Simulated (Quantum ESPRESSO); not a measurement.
Y$_{3}$Se: relaxation of cell and atoms

Y$_{3}$Se (P6/mmm, 4 atoms in the cell), computed with Kohn-Sham DFT of a periodic cell, HCTH with D2, SG15 PBE 1.2, no spin polarisation (Quantum ESPRESSO 7.5).

The structure was built on a prototype by a generator; it need not be a known phase. The run did not end well.

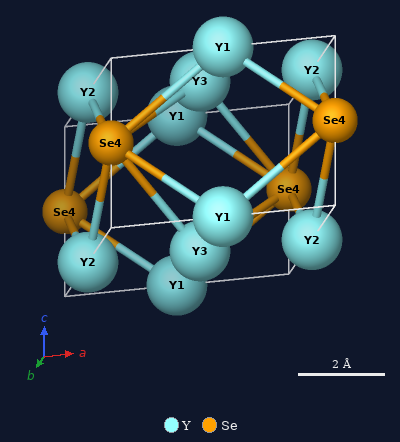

Figure 1. The structure as given in the input (ball-and-stick view of the cell of the calculation, seen at an oblique angle; atoms are numbered from 1 in the order of the input). An atom can appear more than once, as a periodic image.

### Input
```python
import numpy as np
from ase.calculators.espresso import Espresso, EspressoProfile
from ase.io import read

atoms = read('Y3Se.xyz')

input_data = {
    'control': {'calculation': 'scf', 'prefix': 'pwscf', 'outdir': './tmp', 'tprnfor': True, 'tstress': True, 'disk_io': 'low'},
    'system': {'ecutwfc': 70.0, 'nbnd': 28, 'input_dft': 'XC-000I-000I-162L-000I-000I-000I', 'occupations': 'smearing', 'smearing': 'fd', 'degauss': 0.00999582, 'vdw_corr': 'grimme-d2'},
    'electrons': {'conv_thr': 8e-10, 'electron_maxstep': 120, 'mixing_beta': 0.5},
}
pseudopotentials = {'Se': 'Se_ONCV_PBE-1.2.upf', 'Y': 'Y_ONCV_PBE-1.2.upf'}
profile = EspressoProfile(command='pw.x', pseudo_dir='pseudo')
dft = Espresso(profile=profile, input_data=input_data, pseudopotentials=pseudopotentials, kpts=(3, 3, 3), koffset=(0, 0, 0))
atoms.calc = dft

from ase.optimize import FIRE
from ase.filters import FrechetCellFilter
done = FIRE(FrechetCellFilter(atoms), trajectory='opt.traj').run(fmax=0.02, steps=30)
print('converged', done)
print('cell (A)', np.round(atoms.cell.cellpar(), 5))
print(f'energy {atoms.get_potential_energy():.8f} eV')
print('forces (eV/A)')
print(np.round(atoms.get_forces(), 6))
print('stress (eV/A^3, Voigt)')
print(np.round(atoms.get_stress(), 8))
print(f'Fermi level {dft.get_fermi_level():.4f} eV')
```

### File Y3Se.xyz
```
4
Lattice="5.5574892400 0.0000000000 0.0000000000 -2.7787446200 4.8129268700 0.0000000000 0.0000000000 0.0000000000 4.1743790200" Properties=species:S:1:pos:R:3 pbc="T T T"
Y      2.7787446200      0.0000000000      0.0000000000
Y     -1.3893723100      2.4064634350      0.0000000000
Y      1.3893723100      2.4064634350      0.0000000000
Se     0.0000000000      0.0000000000      2.0871895100
```

Hardware: 1 thread of Intel Xeon (Sapphire Rapids), 16 GiB of memory available, shared host.

Run as:
```bash
OMP_NUM_THREADS=1 python run.py
```

### The program's output
```
Step          Energy          fmax
FIRE:    0    -3415.771526        2.224855
FIRE:    1    -3415.905030        2.127890
FIRE:    2    -3416.157282        1.976281
FIRE:    3    -3416.514058        2.072337
FIRE:    4    -3416.961964        2.151275
FIRE:    5    -3417.430708        2.001761
FIRE:    6    -3417.823774        1.638724
FIRE:    7    -3418.066797        1.201221
FIRE:    8    -3418.173598        0.727948
FIRE:    9    -3418.204818        0.529364
FIRE:   10    -3418.228823        0.450924
FIRE:   11    -3418.287605        0.343241
FIRE:   12    -3418.264488        0.699695
FIRE:   13    -3418.268604        0.666447
FIRE:   14    -3418.276099        0.603199
FIRE:   15    -3418.285682        0.514622
FIRE:   16    -3418.295777        0.407837
FIRE:   17    -3418.304810        0.290837
FIRE:   18    -3418.311522        0.171453
FIRE:   19    -3418.315146        0.058523
FIRE:   20    -3418.315412        0.046393
FIRE:   21    -3418.315418        0.046059
FIRE:   22    -3418.315429        0.045365
FIRE:   23    -3418.315445        0.044285
FIRE:   24    -3418.315466        0.042947
FIRE:   25    -3418.315489        0.041173
FIRE:   26    -3418.315516        0.039090
FIRE:   27    -3418.315546        0.036725
FIRE:   28    -3418.315580        0.033691
FIRE:   29    -3418.315618        0.029887
FIRE:   30    -3418.315660        0.025362
converged False
cell (A) [  6.5995    6.5995    2.96799  90.       90.      120.     ]
energy -3418.31565982 eV
forces (eV/A)
[[-0. -0.  0.]
 [-0. -0. -0.]
 [-0.  0.  0.]
 [-0. -0.  0.]]
stress (eV/A^3, Voigt)
[-0.00033421 -0.00033421  0.00090622 -0.         -0.          0.        ]
Fermi level 10.4416 eV
```

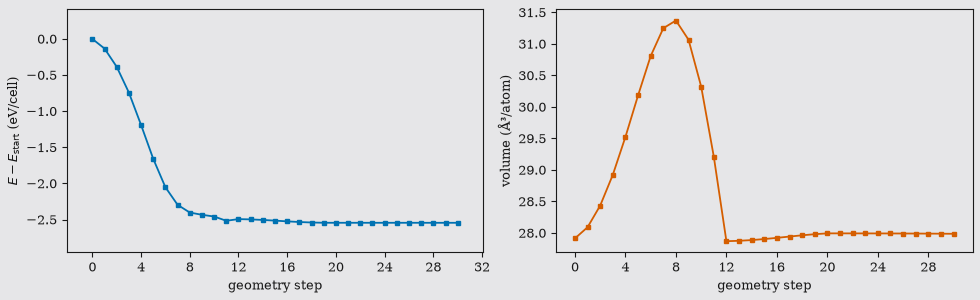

Figure 2. Progress of the relaxation, step by step (steps are counted from 0).

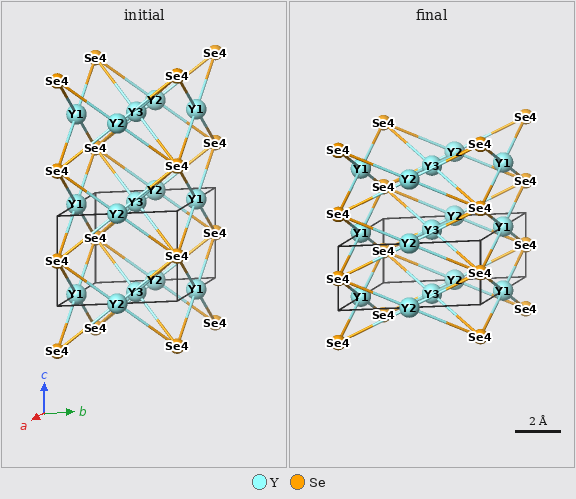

Figure 3. Before (left) and after (right) the relaxation, at one scale (ball-and-stick view of the cell of the calculation, repeated 1 × 1 × 2, with bonded neighbours outside it, seen slightly off an axis). The relaxation stopped without meeting its thresholds, so the last structure isn't shown to be converged. No atom moves by more than 0.005 Å relative to the cell. The volume changes by +0.3 %, with a = b 5.557 → 6.599 Å (+18.7 %), c 4.174 → 2.968 Å (−28.9 %). Distances before and after: Y1–Se4 3.475 → 3.618 Å. Among the angles that change: Se4–Y1–Se4 73.8° → 48.4°, Se4–Y1–Se4 106.2° → 131.6°. The space group stays P6/mmm (No. 191). The energy falls by 2.544 eV per cell of the calculation in 30 geometry steps. All forces vanish by symmetry, so only the cell relaxes. (Atoms are counted from 1 in the order of the input.)

### What the run reported

```csv
quantity,value
outcome,not converged
space group (tolerance 0.01 Å),P6/mmm (191)
electrons treated,39
free energy,−3418.3160 eV
Fermi energy,10.442 eV
gap on the k-point mesh,none (metallic)
pressure,−0.01 GPa
final volume,111.95 Å³
largest force (length of the vector) at the end,under 0.001 eV/Å
final cell,"a = 6.599 Å, b = 6.599 Å, c = 2.968 Å, α = 90.00°, β = 90.00°, γ = 120.00°"
wall time,9.3 min
peak memory,0.13 GiB
```

### Diagnosis

The run did not converge. Its last values are not results. Further notes kept with the run: potentials made for another functional; D2 scale of PBE kept for another functional. Points of doubt noted for this run: coarse mesh; d2 scale of pbe kept for another functional; potentials made for another functional.
